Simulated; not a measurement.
# Layer-resolved density of states of WSi₂As₄ monolayer

The density of states of WSi₂As₄ monolayer, projected onto the atoms of each layer (PBE-D3(BJ), 18 × 18 k-points in the plane). Symbols along the top name the layers, the dashed line is the valence edge. The brightest or darkest 1 % of values share one colour.

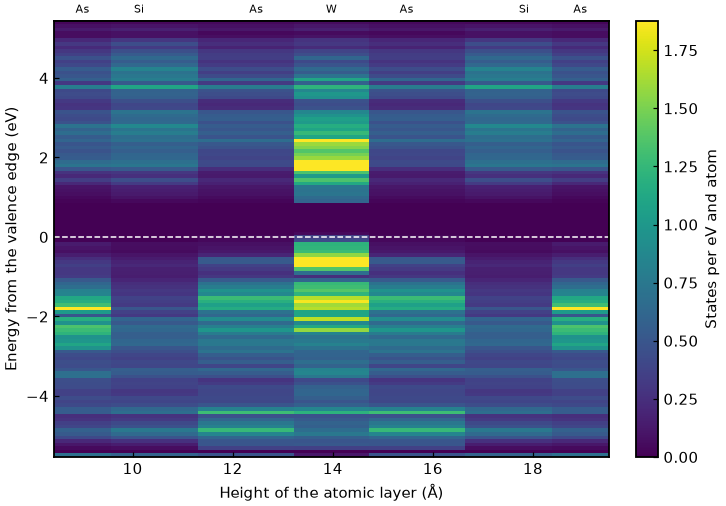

On this mesh of k-points the gap is 0.79 eV, and no layer has states in it. In the top 1 eV of the valence band the W layer at 14.0 Å has the most states per atom (1.28 per eV), in the lowest 1 eV of the conduction band the W layer at 14.0 Å (0.94). Spin–orbit coupling is left out. The sheet is a model: the run doesn't tell whether it can be made.

Values given without a source come from calculations.

Cost of the run (SCF, bands and DOS, PBE-D3(BJ), Si2As4W, 7 atoms, k-mesh 18×18×1, cutoff 420 eV): 26 s of wall time on 4 threads of Arm Neoverse V2, shared host.
